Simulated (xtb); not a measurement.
# Run report: CH$_{6}$FNSi$_{2}$ (charge −1), geometry relaxation (part 1 of 3)

CH$_{6}$FNSi$_{2}$, charge −1, multiplicity 2, computed with GFN2-xTB, ddCOSMO solvent woctanol (xtb 6.7.1).

The geometry was optimised with GFN2-xTB.

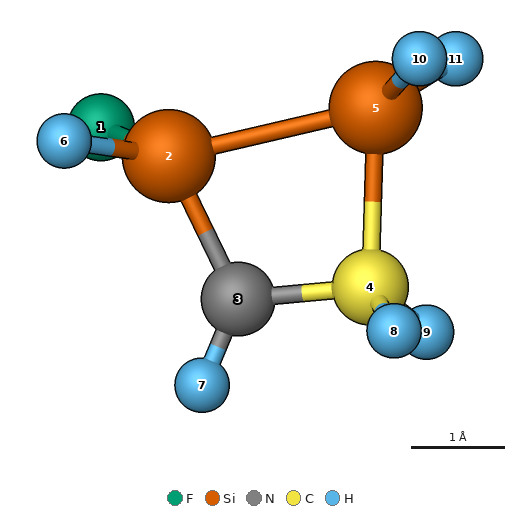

The structure as given in the input (ball-and-stick view, seen at a tilt; atoms are numbered from 1 in the order of the input).

## Summary

| quantity | value |
| --- | --- |
| outcome | converged |
| electrons treated | 31 |
| total energy | −16.598054 hartree |
| dispersion energy | −0.009253 hartree |
| solvation energy | −0.093160 hartree |
| basis functions | 38 |
| hardware | 1 thread of AMD EPYC (Zen 5), 16 GiB of memory available, shared host |
| peak memory | 0.077 GiB |

## Input file (mol.json)
```
{"schema_name": "qcschema_molecule", "schema_version": 2, "symbols": ["F", "Si", "N", "C", "Si", "H", "H", "H", "H", "H", "H"], "geometry": [-3.28691403, 3.89551923, 0.6678859, -0.49784835, 2.66232175, 0.33954599, -0.15735749, 0.02333812, 2.18191558, 0.52116757, -2.14714462, 0.61538931, 0.19004976, -0.4768157, -2.61203614, 1.07257075, 4.82554794, 1.01051215, -0.10238536, -0.19337567, 4.07077243, 2.42778784, -2.83029951, 1.04596341, -0.77471212, -3.72508483, 0.94301113, 2.5481634, -0.54112308, -4.06585914, -1.81712285, -1.60057913, -4.15819116], "molecular_charge": -1, "molecular_multiplicity": 2}
```

Command:
```bash
xtb mol.json --gfn 2 -o loose --cosmo woctanol -P 1 | tee out.txt
```

## Log
```
* xtb version 6.7.1
   ID    Z sym.   atoms
    1    9 F      1
    2   14 Si     2, 5
    3    7 N      3
    4    6 C      4
    5    1 H      6-11

           -------------------------------------------------
          |                Calculation Setup                |
           -------------------------------------------------

          program call               : xtb mol.json --gfn 2 -o loose --cosmo woctanol -P 1
          coordinate file            : mol.json
          omp threads                :                     1

           -------------------------------------------------
          |                 G F N 2 - x T B                 |
           -------------------------------------------------

      * Hamiltonian:
        H0-scaling (s, p, d)           1.850000    2.230000    2.230000
        zeta-weighting                 0.500000
      * Dispersion:
        s8                             2.700000
        a1                             0.520000
        a2                             5.000000
        s9                             5.000000
      * Repulsion:
        kExp                           1.500000    1.000000
        rExp                           1.000000
      * Coulomb:
        alpha                          2.000000
        third order                    shell-resolved
        anisotropic                    true
        a3                             3.000000
        a5                             4.000000
        cn-shift                       1.200000
        cn-exp                         4.000000
        max-rad                        5.000000

      * Solvation model:               COSMO
        Solvent                        woctanol
        Parameter file                 internal GFN2-xTB/ALPB+COSMO
        Dielectric constant                9.8629E+00
        Reference state                gsolv [1 M gas/solution]
        Free energy shift                  0.0000E+00 Eh       0.0000E+00 kcal/mol
        Temperature                        2.9815E+02 K
        Density                            8.3000E-01 kg/L
        Solvent mass                       1.3023E+02 g/mol
        vdW Radii scaling                  1.0000E+00
        Surface tension                    1.0000E-05 Eh       1.5569E+01 dyn/cm
        Grid points                               230 per atom

          ...................................................
          :                      SETUP                      :
          :.................................................:
          :  # basis functions                  38          :
          :  # atomic orbitals                  36          :
          :  # shells                           18          :
          :  # electrons                        31          :
          :  max. iterations                   250          :
          :  Hamiltonian                  GFN2-xTB          :
          :  restarted?                      false          :
          :  GBSA solvation                   true          :
          :  PC potential                    false          :
          :  electronic temp.          300.0000000     K    :
          :  accuracy                    1.0000000          :
          :  -> integral cutoff          0.2500000E+02      :
          :  -> integral neglect         0.1000000E-07      :
          :  -> SCF convergence          0.1000000E-05 Eh   :
          :  -> wf. convergence          0.1000000E-03 e    :
          :  Broyden damping             0.4000000          :
          :  net charge                         -1          :
          :  unpaired electrons                  0          :
          ...................................................

 iter      E             dE          RMSdq      gap      omega  full diag
   1    -16.6698316 -0.166698E+02  0.783E+00    0.84       0.0  T
   2    -16.6827486 -0.129170E-01  0.495E+00    0.83       1.0  T
   3    -16.6722720  0.104766E-01  0.296E+00    0.88       1.0  T
   4    -16.6836956 -0.114236E-01  0.146E+00    0.86       1.0  T
   5    -16.6770269  0.666872E-02  0.190E+00    0.90       1.0  T
   6    -16.6846658 -0.763889E-02  0.444E-01    0.88       1.0  T
   7    -16.6848431 -0.177259E-03  0.343E-01    0.87       1.0  T
   8    -16.6851454 -0.302369E-03  0.105E-01    0.87       1.0  T
   9    -16.6850335  0.111966E-03  0.748E-02    0.88       1.0  T
  10    -16.6850832 -0.497215E-04  0.172E-02    0.87       1.8  T
  11    -16.6850901 -0.696287E-05  0.568E-03    0.87       5.3  T
  12    -16.6850927 -0.259967E-05  0.350E-03    0.87       8.6  T
  13    -16.6850934 -0.658341E-06  0.186E-03    0.87      16.2  T
  14    -16.6850938 -0.411231E-06  0.831E-04    0.87      36.3  T
  15    -16.6850941 -0.304402E-06  0.257E-04    0.87     117.4  T

   *** convergence criteria satisfied after 15 iterations ***

         #    Occupation            Energy/Eh            Energy/eV
      -------------------------------------------------------------
         1        2.0000           -0.7828207             -21.3016
       ...           ...                  ...                  ...
        10        2.0000           -0.4415689             -12.0157
        11        2.0000           -0.4000601             -10.8862
        12        2.0000           -0.3802614             -10.3474
        13        2.0000           -0.3452935              -9.3959
        14        2.0000           -0.3261696              -8.8755
        15        2.0000           -0.3078607              -8.3773
        16        1.0000           -0.1527372              -4.1562 (HOMO)
        17                         -0.1206304              -3.2825 (LUMO)
        18                         -0.1168736              -3.1803
        19                         -0.0756186              -2.0577
        20                         -0.0465663              -1.2671
        21                         -0.0354823              -0.9655
       ...                                ...                  ...
        36                          1.2041511              32.7666
      -------------------------------------------------------------
                  HL-Gap            0.0321068 Eh            0.8737 eV
             Fermi-level           -0.1834959 Eh           -4.9932 eV

 SCC (total)                   0 d,  0 h,  0 min,  0.065 sec
 SCC setup                      ...        0 min,  0.000 sec (  0.518%)
 Dispersion                     ...        0 min,  0.000 sec (  0.047%)
 classical contributions        ...        0 min,  0.000 sec (  0.022%)
 integral evaluation            ...        0 min,  0.001 sec (  0.949%)
 iterations                     ...        0 min,  0.059 sec ( 90.555%)
 molecular gradient             ...        0 min,  0.004 sec (  5.662%)
 printout                       ...        0 min,  0.001 sec (  2.229%)

         :::::::::::::::::::::::::::::::::::::::::::::::::::::
         ::                     SUMMARY                     ::
         :::::::::::::::::::::::::::::::::::::::::::::::::::::
         :: total energy             -16.550975715753 Eh    ::
         :: total w/o Gsasa/hb       -16.543842541153 Eh    ::
         :: gradient norm              0.056495165091 Eh/a0 ::
         :: HOMO-LUMO gap              0.873671000733 eV    ::
         ::.................................................::
         :: SCC energy               -16.685085022414 Eh    ::
         :: -> isotropic ES            0.145973558416 Eh    ::
         :: -> anisotropic ES         -0.005522902286 Eh    ::
         :: -> anisotropic XC         -0.001748835440 Eh    ::
         :: -> dispersion             -0.008978878320 Eh    ::
         :: -> Gsolv                  -0.087183956771 Eh    ::
         ::    -> Gelec               -0.080050782172 Eh    ::
         ::    -> Gsasa               -0.007133174600 Eh    ::
         ::    -> Ghb                  0.000000000000 Eh    ::
         ::    -> Gshift               0.000000000000 Eh    ::
         :: repulsion energy           0.134109306660 Eh    ::
         :: add. restraining           0.000000000000 Eh    ::
         :: total charge              -1.000000000879 e     ::
         :::::::::::::::::::::::::::::::::::::::::::::::::::::

      -----------------------------------------------------------
     |                   =====================                   |
     |                        A N C O P T                        |
     |                   =====================                   |
     |               Approximate Normal Coordinate               |
     |                Rational Function Optimizer                |
      -----------------------------------------------------------
      -----------------------------------------------------------
     |                   =====================                   |
     |                        A N C O P T                        |
     |                   =====================                   |
     |               Approximate Normal Coordinate               |
     |                Rational Function Optimizer                |
      -----------------------------------------------------------

          ...................................................
          :                      SETUP                      :
          :.................................................:
          :   optimization level             loose          :
          :   max. optcycles                   200          :
          :   ANC micro-cycles                  20          :
          :   degrees of freedom                27          :
          :.................................................:
          :   RF solver                   davidson          :
          :   write xtbopt.log                true          :
          :   linear?                        false          :
          :   energy convergence         0.5000000E-04 Eh   :
          :   grad. convergence          0.4000000E-02 Eh/α :
          :   maxmium RF displ.          1.0000000          :
          :   Hlow (freq-cutoff)         0.1000000E-01      :
          :   Hmax (freq-cutoff)         5.0000000          :
          :   S6 in model hess.         20.0000000          :
          ...................................................

generating ANC from exact Hessian ...
Using Lindh-Hessian (1995)
 Shifting diagonal of input Hessian by    6.6381653342431086E-003
 Lowest  eigenvalues of input Hessian
    0.000000    0.000000    0.000000    0.000000    0.000000    0.000000
    0.010000    0.010652    0.013822    0.016028    0.020833    0.023603
    0.034329    0.043758    0.048310    0.055688    0.071341    0.074657
 Highest eigenvalues
    0.689812    0.944521    1.053002    1.368686    1.487282    1.729551

........................................................................
.............................. CYCLE    1 ..............................
........................................................................

 iter      E             dE          RMSdq      gap      omega  full diag
   1    -16.6850943 -0.166851E+02  0.125E-04    0.87       0.0  T
   2    -16.6850945 -0.126865E-06  0.117E-04    0.87     256.7  T
   3    -16.6850944  0.906417E-07  0.572E-05    0.87     527.4  T
     SCC iter.                  ...        0 min,  0.010 sec
     gradient                   ...        0 min,  0.003 sec
 * total energy  :   -16.5509760 Eh     change       -0.2534606E-06 Eh
   gradient norm :     0.0564947 Eh/α   predicted     0.0000000E+00 (-100.00%)
   displ. norm   :     0.7346300 α      lambda       -0.2656470E-01
   maximum displ.:     0.5227587 α      in ANC's #3, #4, #5, ...

........................................................................
.............................. CYCLE    2 ..............................
........................................................................

 iter      E             dE          RMSdq      gap      omega  full diag
   1    -16.6912651 -0.166913E+02  0.179E+00    1.54       0.0  T
   2    -16.6927096 -0.144456E-02  0.112E+00    1.48       1.0  T
   3    -16.6901415  0.256816E-02  0.106E+00    1.57       1.0  T
   4    -16.6939858 -0.384429E-02  0.327E-01    1.52       1.0  T
   5    -16.6939667  0.190785E-04  0.142E-01    1.54       1.0  T
   6    -16.6940906 -0.123886E-03  0.680E-02    1.54       1.0  T
   7    -16.6940849  0.567742E-05  0.430E-02    1.54       1.0  T
   8    -16.6941459 -0.609784E-04  0.119E-02    1.54       2.5  T
   9    -16.6941441  0.174125E-05  0.767E-03    1.54       3.9  T
  10    -16.6941529 -0.874396E-05  0.331E-03    1.54       9.1  T
  11    -16.6941537 -0.788708E-06  0.134E-03    1.54      22.4  T
  12    -16.6941549 -0.126244E-05  0.572E-04    1.54      52.7  T
  13    -16.6941553 -0.357818E-06  0.131E-04    1.54     230.1  T
  14    -16.6941553 -0.231739E-08  0.684E-05    1.54     440.7  T
     SCC iter.                  ...        0 min,  0.050 sec
     gradient                   ...        0 min,  0.004 sec
 * total energy  :   -16.5746668 Eh     change       -0.2369088E-01 Eh
   gradient norm :     0.0507154 Eh/α   predicted    -0.2045058E-01 ( -13.68%)
   displ. norm   :     0.8677340 α      lambda       -0.2774085E-01
   maximum displ.:     0.6078560 α      in ANC's #3, #4, #5, ...

........................................................................
.............................. CYCLE    3 ..............................
........................................................................
```

Cost: the xtb run behind this (11 atoms in its input) took 0.49 s of wall time on one thread of AMD EPYC 9R45 (Zen 5). The machine was shared with other jobs, which can slow a run.
